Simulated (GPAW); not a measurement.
## Geometry relaxation, with input and output: BF$_{3}$ (part 5 of 5)

Continued. System: BF$_{3}$. Method: PBE/real-space grid, dispersion D3(0), scalar-relativistic datasets (GPAW 26.7.0). The geometry comes from this level: GFN2-xTB.

Geometry of the input (Å):
```
F  0.5395  0.2090  1.1643
B  -0.0005  0.0000  0.0003
F  -0.2628  -1.2132  -0.3865
F  -0.2762  1.0042  -0.7782
```

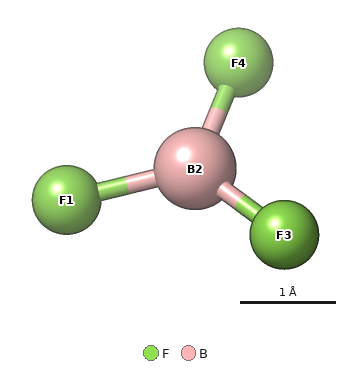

Figure 1. The geometry at step 17 of the log (ball-and-stick view, seen at a tilt; atoms are numbered from 1 in the order of the input).

### Trajectory as extended XYZ, continued
```
4
Properties=species:S:1:pos:R:3:forces:R:3 step=14 energy=-35.77825
F     4.6824    5.3791    6.0711   -0.0409   0.0084   0.0034
B     4.4097    5.1666    4.7181    0.1299   0.0509   0.1040
F     4.1327    3.9850    4.1443    0.0246   0.2057   0.1226
F     4.4079    6.2309    3.8681    0.0581  -0.0584   0.0692
4
Properties=species:S:1:pos:R:3:forces:R:3 step=15 energy=-35.77844
F     4.6824    5.3792    6.0711   -0.0406   0.0052   0.0265
B     4.4113    5.1671    4.7179    0.0914   0.0178   0.1079
F     4.1327    3.9853    4.1443    0.0324   0.1327   0.1021
F     4.4080    6.2311    3.8680    0.0028  -0.0845   0.0783
4
Properties=species:S:1:pos:R:3:forces:R:3 step=16 energy=-35.77850
F     4.6825    5.3791    6.0710   -0.0361   0.0157   0.0558
B     4.4128    5.1674    4.7183    0.0527  -0.0073   0.0814
F     4.1328    3.9856    4.1445    0.0204   0.0583   0.0559
F     4.4082    6.2311    3.8680   -0.0403  -0.0862   0.0678
4
Properties=species:S:1:pos:R:3:forces:R:3 step=17 energy=-35.77854
F     4.6824    5.3792    6.0712   -0.0154   0.0142   0.0327
B     4.4138    5.1674    4.7191    0.0232  -0.0082   0.0350
F     4.1328    3.9858    4.1446    0.0134   0.0179   0.0210
F     4.4082    6.2310    3.8682   -0.0305  -0.0629   0.0209
4
Properties=species:S:1:pos:R:3:forces:R:3 step=18 energy=-35.77877
F     4.6824    5.3792    6.0712   -0.0107   0.0098   0.0241
B     4.4140    5.1674    4.7193    0.0203  -0.0080   0.0278
F     4.1328    3.9858    4.1446    0.0131   0.0132   0.0158
F     4.4081    6.2309    3.8682   -0.0234  -0.0548   0.0125
4
Properties=species:S:1:pos:R:3:forces:R:3 step=19 energy=-35.77922
F     4.6824    5.3792    6.0712   -0.0078   0.0059   0.0167
B     4.4141    5.1673    4.7194    0.0163  -0.0068   0.0191
F     4.1328    3.9858    4.1446    0.0124   0.0132   0.0108
F     4.4081    6.2309    3.8682   -0.0158  -0.0462   0.0070
4
Properties=species:S:1:pos:R:3:forces:R:3 step=20 energy=-35.77884
F     4.6824    5.3792    6.0713   -0.0043   0.0032   0.0049
B     4.4143    5.1673    4.7197    0.0102  -0.0042   0.0080
F     4.1328    3.9859    4.1446    0.0052   0.0052   0.0073
F     4.4081    6.2308    3.8683   -0.0060  -0.0287  -0.0003
```

### Key numbers

| quantity | value |
| --- | --- |
| outcome | converged |
| energy relative to the program's reference atoms | −35.7788 eV |
| dispersion energy | −0.000388 hartree |
| largest force | 0.029 eV/Å |
| HOMO | −10.19 eV |
| LUMO | −1.33 eV |
| dipole moment | 0.25 D |
| hardware | 1 thread of Arm Neoverse V2, 24 GiB of memory available, shared host |
| wall time | 2.5 min |
| peak memory | 0.22 GiB |

### Notes

Settings noted for this run: h set to 0.28 (from 0.18). On so coarse a grid the energy depends on the position of the molecule, which gives spurious forces.
